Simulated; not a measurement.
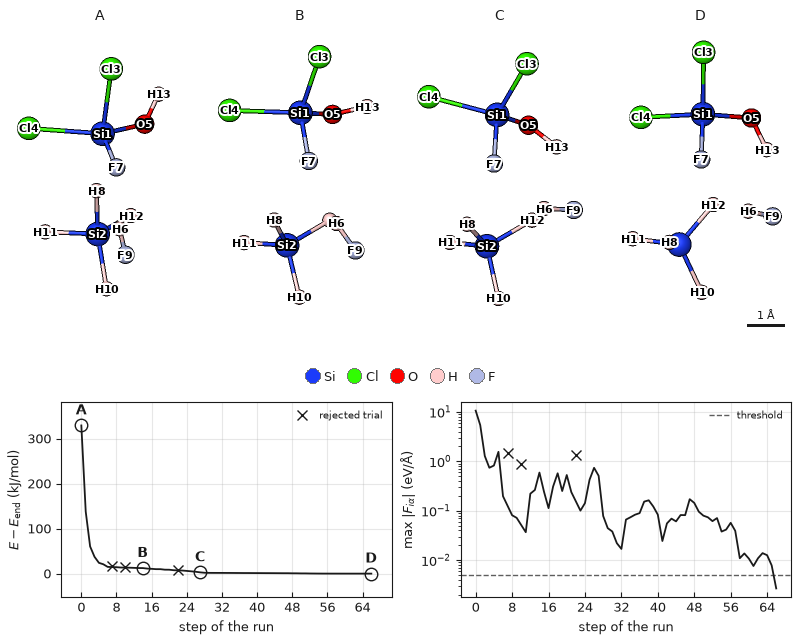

Frames of a relaxation of Si2H6OCl2F2 (started from a transition state, displaced along its imaginary mode), marked on the history of the run. Style: ball-and-stick. Shown from a free direction.

The calculation used RKS PBE0-D4/def2-TZVP.

The input:
```yaml
crystal:
  periodic: [false, false, false]
  atoms:
    - {symbol: Si, position_ang: [-0.225253, 1.289821, -0.772655]}
    - {symbol: Si, position_ang: [0.669893, -1.365231, 1.059296]}
    - {symbol: Cl, position_ang: [-0.939290, 2.991938, -1.875100]}
    - {symbol: Cl, position_ang: [1.820024, 1.646543, -0.849318]}
    - {symbol: O, position_ang: [-1.056844, 1.480927, 0.673755]}
    - {symbol: H, position_ang: [-0.531694, -1.364701, -1.095094]}
    - {symbol: F, position_ang: [-0.743755, 0.300502, -1.621632]}
    - {symbol: H, position_ang: [0.365358, -0.209257, 0.223308]}
    - {symbol: F, position_ang: [-0.527710, -2.076470, -0.725676]}
    - {symbol: H, position_ang: [0.570900, -2.882468, 1.059213]}
    - {symbol: H, position_ang: [2.119135, -1.156451, 0.965508]}
    - {symbol: H, position_ang: [0.015756, -0.911578, 2.312093]}
    - {symbol: H, position_ang: [-1.536621, 2.256325, 0.646401]}
basis:
  gaussian: {orbitals: def2-TZVP}
hamiltonian: {xc: pbe0, dispersion: d4}
relax: {f_tol: 0.005, max_steps: 200}
```

Run as
```bash
dft run in.yaml --threads 4 --pin off --events-out ev --progress --plain --max-ram 66560MiB --backend cuda --devices 0, --max-vram 37GiB
```

Q: What happens along the run?

A: F9 moves most after the best rigid fit: 1.67 Å. By element the largest moves are F 1.67 Å, H 1.64 Å, Si 0.65 Å, Cl 0.64 Å, O 0.55 Å. Near-neighbour distances that change, for instance: Si1–H8 1.894 → 3.746 Å, Si2–F9 2.264 → 3.521 Å, Si1–Si2 3.348 → 4.338 Å, Si1–F7 1.403 → 1.601 Å. Among the angles between lasting bonds that change: H8–Si2–H10 141.0° → 109.4°, H8–Si2–H11 93.3° → 109.1°, Cl3–Si1–F7 97.2° → 108.2°. Over 63 accepted moves (66 points after the start) the energy falls by 329.1 kJ/mol. The largest force component goes from 11 to 0.0027 eV/Å. The line search rejected the trial steps at points 7, 10, 22 of the run, counted from 0. The run took about 160 s of wall time on a shared GPU. From step 0 to 14: H11 moves most (1.18 Å), energy −316.8 kJ/mol. From step 14 to 27: F9 moves most (1.23 Å), energy −9.46 kJ/mol. From step 27 to 66: Cl4 moves most (0.97 Å), energy −2.86 kJ/mol.

| step | E − E(0), kJ/mol | largest force component, eV/Å | note |
| --- | --- | --- | --- |
| 0 | 0.00 | 10.6239 |  |
| 1 | -191.44 | 5.4086 |  |
| 2 | -268.80 | 1.2837 |  |
| 3 | -291.76 | 0.7423 |  |
| 4 | -305.18 | 0.8236 |  |
| 5 | -308.34 | 1.5597 |  |
| 6 | -314.19 | 0.1971 |  |
| 7 | -312.33 | 1.4950 | rejected |
| 8 | -314.88 | 0.0812 |  |
| 9 | -315.59 | 0.0720 |  |
| 10 | -315.13 | 0.8688 | rejected |
| 13 | -316.74 | 0.2639 |  |
| 16 | -318.53 | 0.1131 |  |
| 19 | -320.38 | 0.2511 |  |
| 22 | -320.07 | 1.3684 | rejected |
| 25 | -324.06 | 0.4230 |  |
| 28 | -327.19 | 0.0784 |  |
| 31 | -327.54 | 0.0221 |  |
| 34 | -327.65 | 0.0741 |  |
| 37 | -327.85 | 0.1533 |  |
| 39 | -327.92 | 0.1221 |  |
| 42 | -328.06 | 0.0555 |  |
| 45 | -328.20 | 0.0820 |  |
| 48 | -328.45 | 0.1444 |  |
| 51 | -328.67 | 0.0738 |  |
| 54 | -329.02 | 0.0380 |  |
| 57 | -329.11 | 0.0393 |  |
| 60 | -329.14 | 0.0108 |  |
| 63 | -329.15 | 0.0139 |  |
| 66 | -329.15 | 0.0027 |  |

Hardware: one NVIDIA H100 GPU, with 4 threads of AMD EPYC 7R13. The host and GPU were shared, and the program was a development build.
